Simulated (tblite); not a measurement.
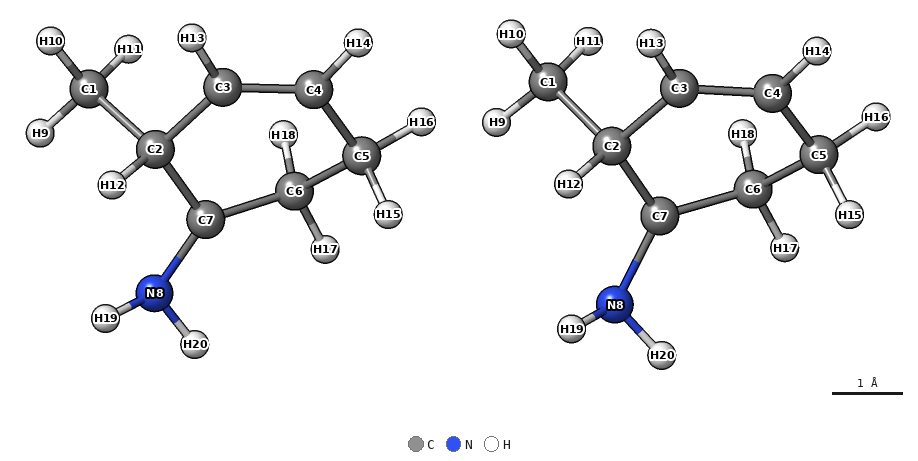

Two geometries of C7H12N (multiplicity 2), drawn at one scale. One is the start of a relaxation, the other its converged end. The picture is a ball-and-stick view, seen from a free direction.

All numbers below come from GFN2-xTB geometry optimisation, gas phase (tblite 0.8.0). 

Question: Which geometry has the lower energy?

Answer: The left one is the relaxed one. H20 moves most after the best rigid fit: 0.29 Å. By element the largest moves are H 0.29 Å, N 0.17 Å, C 0.16 Å. Near-neighbour distances that change, for instance: C7–N8 1.476 → 1.404 Å, C3–C4 1.351 → 1.323 Å, C2–C7 1.507 → 1.489 Å, C2–C3 1.519 → 1.502 Å. Bond angles that change, for instance: H19–N8–H20 107.8° → 111.7°, C2–C7–N8 121.3° → 118.1°, C7–C6–H18 108.2° → 111.2°. Over 73 geometry steps the energy falls by 5.09 kcal/mol. Cost: 0.81 s on 1 thread of Intel(R) Xeon(R) Platinum 8488C, on a shared host.
